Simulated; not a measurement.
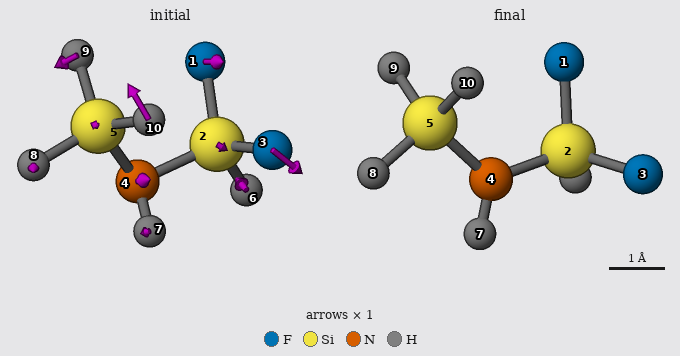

The structure of Si2NH5F2 (coarse preliminary run) before (left) and after (right) a relaxation, at one scale. The purple arrows give the displacements, at their true length.

The picture is a ball-and-stick view, seen from a free direction.

The start comes from a force field.

Level of theory: RKS PBE-D4/def2-SVP. Set-up: force threshold 0.03 eV/Å; at most 200 steps.

### Summarise the run.

The largest move after the best rigid fit is that of F3, 0.83 Å. By element the largest moves are F 0.83 Å, H 0.78 Å, N 0.42 Å, Si 0.24 Å. Some distances before and after: Si2–Si5 2.755 → 3.110 Å, Si2–F3 1.542 → 1.629 Å, N4–Si5 1.721 → 1.772 Å, Si5–H8 1.454 → 1.503 Å. Bond angles that change, for instance: Si2–N4–Si5 108.5° → 126.2°, Si2–N4–H7 107.0° → 118.0°, Si5–N4–H7 107.1° → 115.7°. The energy falls by 0.800 eV in 12 geometry steps. The largest force component goes from 4.4 to 0.0058 eV/Å. The forces were under the threshold at step 9 (counted from 0), but the run went on from there. Cost: 14 s on 4 threads of Arm Neoverse V2, with other jobs on the host.
